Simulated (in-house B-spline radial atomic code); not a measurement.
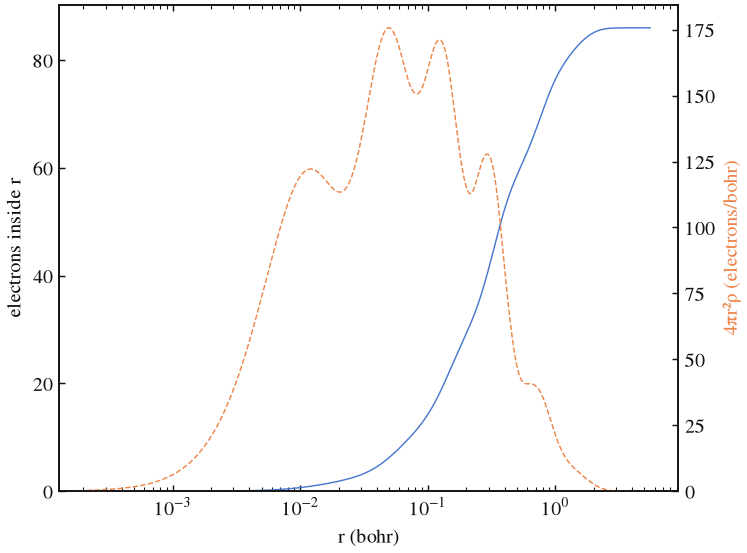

The Pu⁸⁺ ion; electrons: [Xe] 4f14 5d10 5f3 6s2 6p3 (high spin). Level of theory: non-relativistic CAM-B3LYP, spin-polarised, spherical density, exact exchange averaged over the configuration, point nucleus, basis-set limit. Computed with an in-house B-spline radial code.

```
Z = 94
electrons = 86.0
configuration = [Xe] 4f14 5d10 5f3 6s2 6p3
hamiltonian = nr
method = camb3lyp
spin_polarised = True
exact_exchange = averaged over the configuration
```

Launched within a batch that task.json describes:
```bash
python run_scf.py task.json out
```

The plot shows the number of electrons inside radius r (solid) and the radial density 4πr²ρ (dashed).

> Describe it and give its main numbers.

The count levels off at 86 electrons. Half of them lie within 0.314 bohr, 90 % within 1.05 bohr and 99 % within 2.01 bohr. The radial density has minima at 0.020, 0.082, 0.22 and 0.60 bohr, where the count stands at 1.9, 11.5, 30.9 and 63.0; these part the shells that the density resolves.

Timing: the calculation behind this needed 3.8 s of wall time on one thread (processor not recorded).
